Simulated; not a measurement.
# A ladder of methods for GeH2S (SMILES [SH][GeH])

GeH2S: 4 atoms, total charge 0, spin state singlet. As SMILES, `[SH][GeH]`. The shape is that of a PBE0-D4/def2-TZVP optimisation.

```xyz
4

S    -0.4433   -1.2018    0.2717
Ge   -0.8417    0.7379   -0.7436
H     0.7792   -0.9621    0.7712
H     0.5612    1.3659   -0.3194
```

Each level gives the energy change with the S1–H3 bond stretched from 1.342 to 1.678 Å (eV). The values are calculated.

| level | kind | program | value (eV) | less FCI/STO-3G | CPU time (all runs) |
| --- | --- | --- | --- | --- | --- |
| HF/STO-3G (restricted) | Hartree–Fock | unnamed code | 1.46 | +0.58 | 0.42 s |
| revPBE/STO-3G (restricted) | GGA | unnamed code | 0.77 | -0.11 | 3.4 s |
| r2SCAN/STO-3G (restricted) | meta-GGA | unnamed code | 0.92 | +0.04 | 8 s |
| r2SCAN0/STO-3G (restricted) | hybrid meta-GGA | unnamed code | 1.11 | +0.23 | 7.6 s |
| wB97M-V/STO-3G (restricted) | range-separated hybrid | unnamed code | 1.08 | +0.20 | 48 s |
| RPA@PBE/STO-3G (restricted) | RPA | unnamed code | 1.02 | +0.14 | 7.8 s |
| CCSDT(Q)/STO-3G (restricted) | coupled cluster or CI | unnamed code | 0.88 | 0.00 | 1.4 s |
| CCSDT/STO-3G (restricted) | coupled cluster or CI | unnamed code | 0.89 | +0.01 | 1.2 s |
| FCI/STO-3G | exact in the basis | unnamed code | 0.88 | 0.00 | 14 s |

FCI/STO-3G is exact within its basis and frozen core, so for wave-function methods in that basis the difference is their error; functionals converge differently with the basis, so for them it is only a difference. All-electron rows without a relativistic Hamiltonian named are non-relativistic. The first shape isn't each level's own minimum. The values span 0.77 to 1.46 eV. All rows use very small basis sets, so even the best lies far from the true value. In the correlated wave-function rows the outer d shell of Ge is correlated, in sets not made for it. Times are those of the runs behind each value, whatever else they computed, on shared processors: orders of magnitude only.

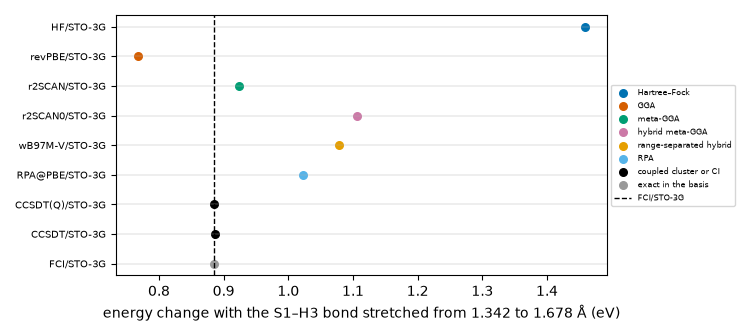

The values of the table, level by level.
